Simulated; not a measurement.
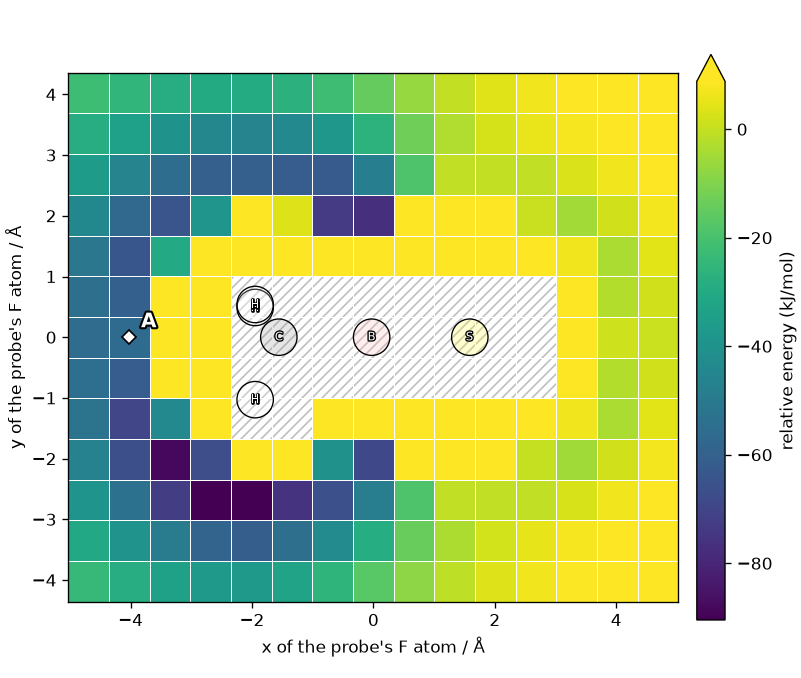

CH₃BS (SMILES CB=S) with the probe F-. The probe is moved over the molecule's main plane. The first coordinate is: x of the probe's F atom; the second: y of the probe's F atom. Nothing is relaxed (molecule and probe rigid). Grid: 15 × 13 points. At 26 points there is no value (left out of the scan, as a rule where atoms come close). Points are written as (first, second). All energies are given in kJ/mol relative to molecule and probe far apart, each relaxed in its own basis (no counterpoise correction). Energies and slopes of some neighbouring points disagree (a jump in structure or state, or too coarse a mesh). Method: RKS PBE0-D4/def2-SVPD.

The picture shows one coloured cell a grid point, labelled circles for the molecule's atoms, projected on the plane, one colour for all values above the top of the scale, hatched blanks where no value was computed, the point A.

### Which way does the force act at A, and how strong is it?

A, at (−4.02 Å, 0.00 Å), is not a stationary point. The computed force is 0.49 eV/Å in the plane, pointing left in the picture (components −0.49 and 0.00 eV/Å).

The run behind this (7 atoms in its input) took 10 min (wall time) on one thread of Arm Neoverse V2. Launch command: `dft run input.yaml --threads 1 --pin off --max-ram 2560MiB --backend cpu --events-out ev --progress --plain --runs-dir out`. The host was shared, so the time is rough. The program was a development build.
